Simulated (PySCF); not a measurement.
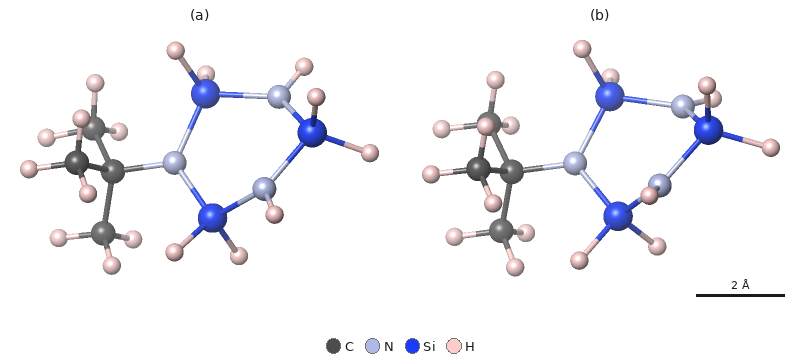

The structure of C$_{4}$H$_{17}$N$_{3}$Si$_{3}$ before (left) and after (right) a relaxation, at one scale.

Style: ball-and-stick. Shown at a tilt.

The start comes from GFN2-xTB. Its atoms were then displaced at random by about 0.01 Å.

Theory: PBE0-D3(BJ)/def2-SVP geometry optimisation, gas phase in PySCF. 

What changed between the two?

The atom that moves furthest after the best rigid fit is an H atom (0.86 Å). By element the largest moves are H 0.86 Å, N 0.26 Å, Si 0.21 Å, C 0.19 Å. Some distances before and after: H–Si 1.461 → 1.498 Å, N–Si 1.724 → 1.760 Å, C–H 1.132 → 1.100 Å, C–H 1.073 → 1.101 Å. Among the angles between lasting bonds that change: Si–N–Si 126.2° → 119.3°, Si–N–Si 120.6° → 114.9°, Si–N–H 116.4° → 121.4°. Among other motions, torsion angles change about N–Si by about 25°, N–Si by about 25°. Over 12 geometry steps the energy falls by 8.16 kcal/mol.

Time and hardware: the PBE0-D3(BJ)/def2-SVP geometry optimisation behind this (27 atoms in its input) took 21 min on one thread of Intel Xeon at 2.5 GHz, with a peak memory of 1.1 GiB. The host was shared, so the time is rough.
